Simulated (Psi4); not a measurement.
# A workflow on SiNH3 (SMILES [N][SiH3])

We compute a geometry optimisation (UPBE0/aug-cc-pVDZ), then the harmonic vibrations, then a single-point energy (UMP2/cc-pVTZ), then the vertical excitations (TD-PBE0/aug-cc-pVDZ) of SiNH3. 

The results are computed with Psi4 1.11.

**1. The structure to begin with**

SiNH3 has 5 atoms, charge 0, and is taken as a triplet. As SMILES, `[N][SiH3]`. The shape is that of a GFN2-xTB optimisation. The run starts from this shape.

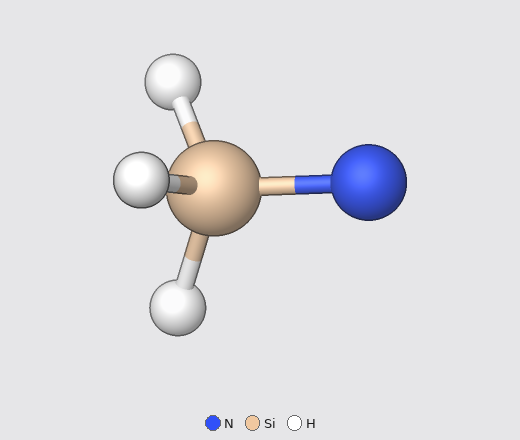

Viewed from a chosen angle; nitrogen blue, silicon light orange, hydrogen white.

**2. A geometry optimisation at UPBE0/aug-cc-pVDZ (density fitting) (run 1)**

calc.inp

```
memory 1600 mb

molecule system {
  0 3
  N     -2.90380985     0.63179214     0.90614257
  Si     0.01935080    -0.00442196    -0.00721875
  H      0.12273771    -0.59186222    -2.73139124
  H      1.04898697    -2.19771369     1.37422774
  H      1.71273438     2.16220573     0.45823969
  units au
  symmetry c1
}

set reference uks
set geom_maxiter 60

e_tot = opt("pbe0/aug-cc-pVDZ")
print_variables()
```

Launch:

```sh
psi4 calc.inp calc.out -n 1
```

calc.out:

```text
Psi4 1.11 release

gradient() will perform analytic gradient computation.

   => Loading Basis Set <=

    Name: AUG-CC-PVDZ
    Role: ORBITAL
    Keyword: BASIS

         ---------------------------------------------------------
                                   SCF
                              UKS Reference
                        1 Threads,   1525 MiB Core
         ---------------------------------------------------------

  ==> Geometry <==

    Molecular point group: c1
    Full point group: C1

    Geometry (in Bohr), charge = 0, multiplicity = 3:

       Center              X                  Y                   Z               Mass
    ------------   -----------------  -----------------  -----------------  -----------------
         N           -2.076899089364     0.452005140094     0.648809887436    14.003074004430
         SI           0.846261560636    -0.184208959906    -0.264551432564    27.976926534650
         H            0.949648470636    -0.771649219906    -2.988723922564     1.007825032230
         H            1.875897730636    -2.377500689906     1.116895057436     1.007825032230
         H            2.539645140636     1.982418730094     0.200907007436     1.007825032230

  Running in c1 symmetry.

  Rotational constants: A =      2.94403  B =      0.53091  C =      0.53090 [cm^-1]
  Rotational constants: A =  88259.65105  B =  15916.37516  C =  15915.86577 [MHz]
  Nuclear repulsion =   51.355040895474829

  Charge       = 0
  Multiplicity = 3
  Electrons    = 24
  Nalpha       = 13
  Nbeta        = 11

  ==> Algorithm <==

  SCF Algorithm Type is DF.
  DIIS enabled.
  MOM disabled.
  Fractional occupation disabled.
  Guess Type is SAD.
  Energy threshold   = 1.00e-08
  Density threshold  = 1.00e-08
  Integral threshold = 1.00e-12

  ==> Primary Basis <==

  Basis Set: AUG-CC-PVDZ
    Blend: AUG-CC-PVDZ
    Number of shells: 35
    Number of basis functions: 77
    Number of Cartesian functions: 81
    Spherical Harmonics?: true
    Max angular momentum: 2

  ==> DFT Potential <==

   => LibXC <=

    Version 7.1.2

   => Composite Functional: PBE0 <=

    PBE0 Hyb-GGA Exchange-Correlation Functional

    Deriv               =              1
    GGA                 =           TRUE
    Meta                =          FALSE

    Exchange Hybrid     =           TRUE
    MP2 Hybrid          =          FALSE

   => Exchange Functionals <=

    0.7500   Perdew, Burke & Ernzerhof

   => Exact (HF) Exchange <=

    0.2500               HF

   => Correlation Functionals <=

    1.0000   Perdew, Burke & Ernzerhof

   => LibXC Density Thresholds  <==

    XC_HYB_GGA_XC_PBEH:  1.00E-15

   => Molecular Quadrature <=

    Radial Scheme          =       TREUTLER
    Pruning Scheme         =           NONE
    Nuclear Scheme         =       TREUTLER

    Blocking Scheme        =         OCTREE
    BS radius alpha        =              1
    Pruning alpha          =              1
    Radial Points          =             75
    Spherical Points       =            302
    Total Points           =         110228
    Total Blocks           =            889
    Max Points             =            256
    Max Functions          =             77
    Weights Tolerance      =       1.00E-15

   => Loading Basis Set <=

    Name: (AUG-CC-PVDZ AUX)
    Role: JKFIT
    Keyword: DF_BASIS_SCF

  ==> Integral Setup <==

  DFHelper Memory: AOs need 0.015 GiB; user supplied 0.874 GiB.
  SCF_SUBTYPE=INCORE selected. In-core MEM_DF algorithm will be used.
  Using in-core AOs.

  ==> MemDFJK: Density-Fitted J/K Matrices <==

    J tasked:                   Yes
    K tasked:                   Yes
    wK tasked:                   No
    Memory [MiB]:               895
    Algorithm:                 Core
    Schwarz Cutoff:           1E-12
    Mask sparsity (%):       0.0000
    Fitting Condition:        1E-10

   => Auxiliary Basis Set <=

  Basis Set: (AUG-CC-PVDZ AUX)
    Blend: AUG-CC-PVDZ-JKFIT
    Number of shells: 104
    Number of basis functions: 310
    Number of Cartesian functions: 356
    Spherical Harmonics?: true
    Max angular momentum: 3

  Cached 100.0% of DFT collocation blocks in 0.243 [GiB].

  Minimum eigenvalue in the overlap matrix is 3.6606054763E-04.
  Reciprocal condition number of the overlap matrix is 4.7569571166E-05.
    Using symmetric orthogonalization.

  ==> Pre-Iterations <==

  SCF Guess: Superposition of Atomic Densities via on-the-fly atomic UHF (no occupation information).

   -------------------------
    Irrep   Nso     Nmo
   -------------------------
     A         77      77
   -------------------------
    Total      77      77
   -------------------------

  ==> Iterations <==

                           Total Energy        Delta E     RMS |[F,P]|

[... 3 lines left out ...]
   @DF-UKS iter   3:  -345.72496249454190   -3.44588e-01   6.56418e-04 ADIIS/DIIS
[... 4 lines left out ...]
   @DF-UKS iter   8:  -345.72832982044929   -3.05026e-07   1.41037e-06 DIIS
[... 4 lines left out ...]
  Energy and wave function converged.
[... 12 lines left out ...]
   @S   Observed:                1.000000000E+00
[... 49 lines left out ...]
    Two-Electron Energy =                 203.4408962407250101
[... 27 lines left out ...]
 Dipole X            :         -2.1050788            2.6745596            0.5694808
[... 125 lines left out ...]
	Measures of convergence in internal coordinates in au.
[... 129 lines left out ...]
   @DF-UKS iter   0:  -345.70054161834446   -3.45701e+02   3.13984e-03
[... 4 lines left out ...]
   @DF-UKS iter   5:  -345.73918398897979   -1.56339e-06   5.90393e-06 DIIS
[... 4 lines left out ...]
   @DF-UKS iter  10:  -345.73918438663725   -7.84439e-12   8.49115e-09 DIIS
[... 12 lines left out ...]
   @S   Expected:                1.000000000E+00
[... 14 lines left out ...]
    One-Electron Energy =                -574.2956142444390935
[... 4 lines left out ...]
    Total Energy =                       -345.7391843866371914
[... 116 lines left out ...]
	                                 ==> Convergence Check <==
[... 98 lines left out ...]
                           Total Energy        Delta E     RMS |[F,P]|
[... 5 lines left out ...]
   @DF-UKS iter   4:  -345.74058424431053   -2.24171e-06   4.16248e-06 DIIS
[... 4 lines left out ...]
   @DF-UKS iter   9:  -345.74058448504240   -2.13731e-11   1.29989e-08 DIIS
[... 12 lines left out ...]
   @S^2 Observed:                2.007894313E+00
[... 14 lines left out ...]
    Nuclear Repulsion Energy =             48.4130862530054458
[... 4 lines left out ...]
    VV10 Nonlocal Energy =                  0.0000000000000000
[... 69 lines left out ...]
    Weights Tolerance      =       1.00E-15
[... 126 lines left out ...]
    Weights Tolerance      =       1.00E-15
[... 30 lines left out ...]
   @DF-UKS iter   3:  -345.74084071427058   -2.42290e-06   8.12739e-06 DIIS
[... 4 lines left out ...]
   @DF-UKS iter   8:  -345.74084099844498   -2.33058e-11   1.67565e-08 DIIS
[... 12 lines left out ...]
   @S^2 Observed:                2.007874467E+00
[... 14 lines left out ...]
    Nuclear Repulsion Energy =             48.1940900262338801
[... 4 lines left out ...]
    VV10 Nonlocal Energy =                  0.0000000000000000
[... 69 lines left out ...]
    Weights Tolerance      =       1.00E-15
[... 126 lines left out ...]
    Weights Tolerance      =       1.00E-15
[... 24 lines left out ...]
   @DF-UKS iter   3:  -345.74091547995454   -1.78328e-07   1.61282e-06 DIIS
[... 4 lines left out ...]
   @DF-UKS iter   8:  -345.74091549451231   -7.16227e-12   9.70794e-09 DIIS
[... 12 lines left out ...]
   @S   Expected:                1.000000000E+00
[... 14 lines left out ...]
    One-Electron Energy =                -572.4179943940985140
[... 4 lines left out ...]
    Total Energy =                       -345.7409154945123078
[... 116 lines left out ...]
	                                 ==> Convergence Check <==
[... 98 lines left out ...]
                           Total Energy        Delta E     RMS |[F,P]|
[... 5 lines left out ...]
   @DF-UKS iter   4:  -345.74093612060329   -6.43388e-09   3.11863e-07 DIIS
[... 4 lines left out ...]
  Energy and wave function converged.
[... 12 lines left out ...]
   @S   Observed:                1.000000000E+00
[... 14 lines left out ...]
    Two-Electron Energy =                 200.1872988431317708
[... 27 lines left out ...]
 Dipole X            :         -2.0381580            2.6719719            0.6338140
[... 94 lines left out ...]
	Measures of convergence in internal coordinates in au.
[... 98 lines left out ...]
   @DF-UKS iter   0:  -345.74135377298978   -3.45741e+02   1.71400e-05
[... 4 lines left out ...]
   @DF-UKS iter   5:  -345.74093794305088   -5.85487e-11   2.98524e-08 DIIS
[... 12 lines left out ...]
   @S^2 Expected:                2.000000000E+00
[... 46 lines left out ...]
  @DF-UKS Final Energy:  -345.74093794306106
[... 7 lines left out ...]
    Empirical Dispersion Energy =           0.0000000000000000
[... 27 lines left out ...]
 Dipole Z            :          0.6316391           -0.8299696           -0.1983306
[... 10 lines left out ...]
  ==> Geometry <==

    Molecular point group: c1
    Full point group: C1

    Geometry (in Bohr), charge = 0, multiplicity = 3:

       Center              X                  Y                   Z               Mass
    ------------   -----------------  -----------------  -----------------  -----------------
         N           -2.270353463607     0.493879213977     0.706964546577    14.003074004430
         SI           0.943876335994    -0.205324521279    -0.293908284234    27.976926534650
         H            0.913696437998    -0.782371458127    -3.064066487903     1.007825032230
         H            1.872451485771    -2.440275942807     1.172513557169     1.007825032230
         H            2.557208794890     2.060264946132     0.227547439045     1.007825032230

  Nuclear repulsion =   48.109205232369995

   => Molecular Quadrature <=

    Radial Scheme          =       TREUTLER
    Pruning Scheme         =           NONE
    Nuclear Scheme         =       TREUTLER

    Blocking Scheme        =         OCTREE
    BS radius alpha        =              1
    Pruning alpha          =              1
    Radial Points          =             75
    Spherical Points       =            302
    Total Points           =         110317
    Total Blocks           =            886
    Max Points             =            256
    Max Functions          =             77
    Weights Tolerance      =       1.00E-15

  -Total Gradient:
     Atom            X                  Y                   Z
    ------   -----------------  -----------------  -----------------
       1       -0.000067090462     0.000014543949     0.000019876986
       2       -0.000036760843     0.000008643440     0.000015080956
       3        0.000042122479    -0.000008348181    -0.000005812064
       4        0.000041484583    -0.000003737985    -0.000019400552
       5        0.000038728909    -0.000016084650    -0.000015839723

	total time  =          1 seconds =       0.02 minutes

    			-----------------------------------------

    			 OPTKING 3.0: for geometry optimizations

    			        with contributions from

    			-----------------------------------------

	                            ===> Fragment 1 <==

	 Z (Atomic Numbers)          Masses                          Geom
	       7.000000            14.003074         -2.27035346  0.49387921  0.70696455
	      14.000000            27.976927          0.94387634 -0.20532452 -0.29390828
	       1.000000             1.007825          0.91369644 -0.78237146 -3.06406649
	       1.000000             1.007825          1.87245149 -2.44027594  1.17251356
	       1.000000             1.007825          2.55720879  2.06026495  0.22754744

	 - Coordinate -           - BOHR/RAD -       - ANG/DEG -
	 R(1,2)           =         3.438300           1.819470
	 R(2,3)           =         2.829783           1.497457
	 R(2,4)           =         2.829780           1.497455
[... 18 lines of this table left out ...]
	 O(5,2,3,4)       =        -0.910479         -52.166584

	        --- Internal Coordinate Step in ANG or DEG, aJ/ANG or AJ/DEG ---
	-------------------------------------------------------------------------------
	           Coordinate      Previous         Force          Change          New
	           ----------      --------        ------          ------        ------
	               R(1,2)       1.81947       -0.00062       -0.00011       1.81936
	               R(2,3)       1.49746       -0.00005       -0.00002       1.49744
	               R(2,4)       1.49745       -0.00004       -0.00002       1.49744
[... 18 lines of this table left out ...]
	           O(5,2,3,4)     -52.16658        0.00000        0.06476     -52.10182
	-------------------------------------------------------------------------------

	                                 ==> Convergence Check <==

	Measures of convergence in internal coordinates in au.

	Criteria marked as inactive (o), active & met (*), and active & unmet ( ).

	----------------------------------------------------------------------------------------------
	   Step    Total Energy     Delta E     Max Force     RMS Force      Max Disp      RMS Disp
	----------------------------------------------------------------------------------------------
	  Convergence Criteria     1.00e-06 *    3.00e-04 *             o    1.20e-03 *             o
	----------------------------------------------------------------------------------------------
	     7    -345.74093794   -1.82e-06      7.55e-05 *    2.06e-05 o    1.14e-03 *    5.53e-04 o  ~
	----------------------------------------------------------------------------------------------

Next Geometry in Ang
	Fragment 1 (Ang)

	    N  -1.2009782275   0.2612502252   0.3739789866
	   Si   0.4998156340  -0.1087269769  -0.1556379906
	    H   0.4831909833  -0.4139820186  -1.6215373585
	    H   0.9905994696  -1.2914283513   0.6206763258
	    H   1.3530132782   1.0904773838   0.1205462128

    Final optimized geometry and variables:
    Molecular point group: c1
    Full point group: C1

    Geometry (in Bohr), charge = 0, multiplicity = 3:

    N           -2.270353463607     0.493879213977     0.706964546577
    SI           0.943876335994    -0.205324521279    -0.293908284234
    H            0.913696437998    -0.782371458127    -3.064066487903
    H            1.872451485771    -2.440275942807     1.172513557169
    H            2.557208794890     2.060264946132     0.227547439045

  Variable Map:
  ----------------------------------------------------------------------------
  "CURRENT ENERGY"              =>    -345.740937943061
  "CURRENT REFERENCE ENERGY"    =>    -345.740937943061
  "DD SOLVATION ENERGY"         =>       0.000000000000
  "DFT FUNCTIONAL TOTAL ENERGY" =>    -345.740937943061
  "DFT TOTAL ENERGY"            =>    -345.740937943061
  "DFT VV10 ENERGY"             =>       0.000000000000
  "DFT XC ENERGY"               =>     -21.648080953217
  "GRID ELECTRONS ALPHA"        =>      13.000003941073
  "GRID ELECTRONS BETA"         =>      11.000000063187
  "GRID ELECTRONS TOTAL"        =>      24.000004004260
  "NUCLEAR REPULSION ENERGY"    =>      48.109205232370
  "ONE-ELECTRON ENERGY"         =>    -572.386527460999
  "OPTIMIZATION ITERATIONS"     =>       7.000000000000
  "PCM POLARIZATION ENERGY"     =>       0.000000000000
  "PE ENERGY"                   =>       0.000000000000
  "SCF ITERATION ENERGY"        =>    -345.740937943061
  "SCF ITERATIONS"              =>       7.000000000000
  "SCF TOTAL ENERGY"            =>    -345.740937943061
  "TWO-ELECTRON ENERGY"         =>     200.184465238785
  "XC GRID RADIAL POINTS"       =>      75.000000000000
  "XC GRID SPHERICAL POINTS"    =>     302.000000000000
  "XC GRID TOTAL POINTS"        =>  110317.000000000000

  Array Variable Map:
  ----------------------------------------------------------------------------
  "CURRENT DIPOLE"              =>       0.637041330882 ... -0.198330559543 1 by 3
  "CURRENT GRADIENT"            =>      -0.000067090462 ... -0.000015839723 5 by 3
  "DFT TOTAL GRADIENT"          =>      -0.000067090462 ... -0.000015839723 5 by 3
  "SCF DIPOLE"                  =>       0.637041330882 ... -0.198330559543 1 by 3
  "SCF TOTAL ENERGIES"          =>    -345.741353772990 ... -345.740937943061 1 by 8
  "SCF TOTAL GRADIENT"          =>      -0.000067090462 ... -0.000015839723 5 by 3

    Psi4 run time: 0:00:29.93

[set-up sections that repeat, and orbital energies of the middle runs, are left out above]
```

Standard output:

```text
Optimizer: Optimization complete!
```

It took 31 s on 1 thread of Intel Xeon 6975P-C (Granite Rapids), shared host; peak memory 0.56 GiB.

Step by step:

```
step  energy from the first frame kept (eV)  largest force (eV/Å)
   0                                 0.0000                4.3583
   1                                -0.2954                1.6307
   2                                -0.3335                0.6340
   3                                -0.3404                0.2612
   4                                -0.3425                0.0985
   5                                -0.3430                0.0270
   6                                -0.3431                0.0037
```

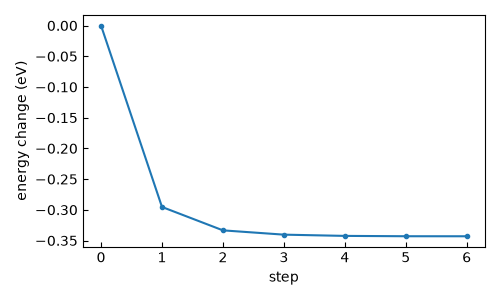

Energy along the run.

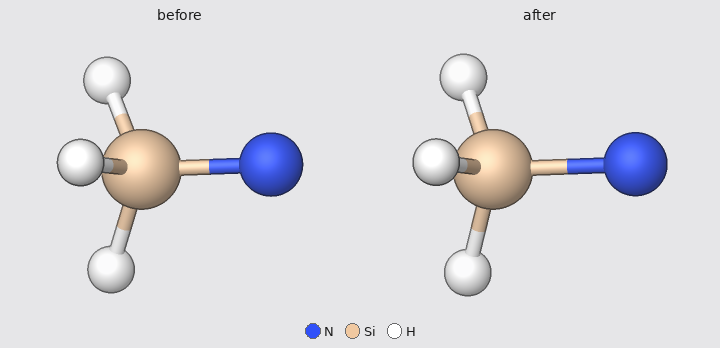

Before and after, at one scale.

After the run. Bond lengths: N1–Si2 1.819 Å, Si2–H3 1.497 Å, Si2–H4 1.497 Å, Si2–H5 1.497 Å. Angles: N1–Si2–H3 108.4°, N1–Si2–H4 108.5°, N1–Si2–H5 108.5°, H3–Si2–H4 110.5°, H3–Si2–H5 110.5°, H4–Si2–H5 110.5°.

**3. The harmonic vibrations at UPBE0/aug-cc-pVDZ (density fitting) (run 2)**

input.inp

```
memory 1600 mb

molecule mol {
  0 3
  N     -1.639002     0.356489     0.510284
  Si     0.061896    -0.013514    -0.019355
  H      0.045925    -0.318874    -1.485260
  H      0.553276    -1.196199     0.756642
  H      0.915634     1.185384     0.256588
}

set {
  reference                  uks
  t                          298.15
  rotational_symmetry_number 3
}

energy_value, wavefunction = frequencies('pbe0/aug-cc-pVDZ', return_wfn=True)
print_variables()
```

Launch:

```sh
psi4 input.inp input.out -n 1
```

input.out (excerpt; [...] marks lines left out):

```text
[...]
  Running in c1 symmetry.
[...]
  Nuclear repulsion =   48.109194729240357
[...]
  Multiplicity = 3
[...]
  Nalpha       = 13
  Nbeta        = 11
[...]
    Number of basis functions: 77
[...]
   @DF-UKS iter   1:  -345.66101910588327   -6.28823e-01   4.31601e-03 DIIS/ADIIS
[...]
   @DF-UKS iter  11:  -345.74093688897869   -5.00222e-12   6.66426e-09 DIIS
[...]
   @S^2 Observed:                2.007855293E+00
[...]
  @DF-UKS Final Energy:  -345.74093688897869
   => Energetics <=
    Nuclear Repulsion Energy =             48.1068585217160276
    One-Electron Energy =                -572.3817040111849792
    Two-Electron Energy =                 200.1818751651600792
    DFT Exchange-Correlation Energy =     -21.6479665646698258
    Empirical Dispersion Energy =           0.0000000000000000
    VV10 Nonlocal Energy =                  0.0000000000000000
    Total Energy =                       -345.7409368889786947
[...]
  -Total Gradient:
     Atom            X                  Y                   Z
    ------   -----------------  -----------------  -----------------
       1       -0.000072583165     0.000002060161     0.000022300417
       2       -0.000067409867     0.000294119584    -0.000107722467
       3        0.000053132625     0.000062367585    -0.000021268673
       4        0.000128732665    -0.000257142021     0.000189915753
       5       -0.000020305284    -0.000106124834    -0.000092080101
[...]
  ==> Harmonic Vibrational Analysis <==
[...]
  Freq [cm^-1]                 550.9921            551.2322            710.5900
[...]
  IR activ [km/mol]            46.8444             46.9087              0.0036
[...]
  Freq [cm^-1]                 892.3259            911.8542            912.1092
[...]
  IR activ [km/mol]            126.4388            38.4312             38.3654
[...]
  Freq [cm^-1]                2204.1938           2218.2087           2218.2538
[...]
  IR activ [km/mol]            18.5745             79.8188             79.8324
[...]
  Total E_0, Enthalpy at 0 [K]                                                         -345.71549136 [Eh]
[...]
  Total H, Enthalpy at  298.15 [K]                                                     -345.71106875 [Eh]
[...]
  Total G, Gibbs energy at  298.15 [K]                                                 -345.73943874 [Eh]
[...]
```

Standard output:

```text
Warning: used thermodynamics relations inappropriate for low-frequency modes: ['550.9921' '551.2322']
```

Wall time 2 min (1 thread of Intel Xeon 6975P-C (Granite Rapids), shared host); peak memory 0.54 GiB.

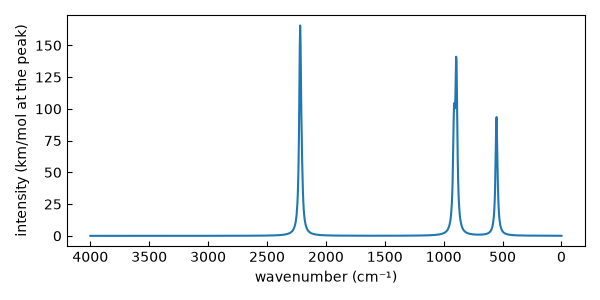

Harmonic infrared spectrum, unscaled, lines broadened by 10 cm⁻¹.

(Continued in part 2 of 2.)
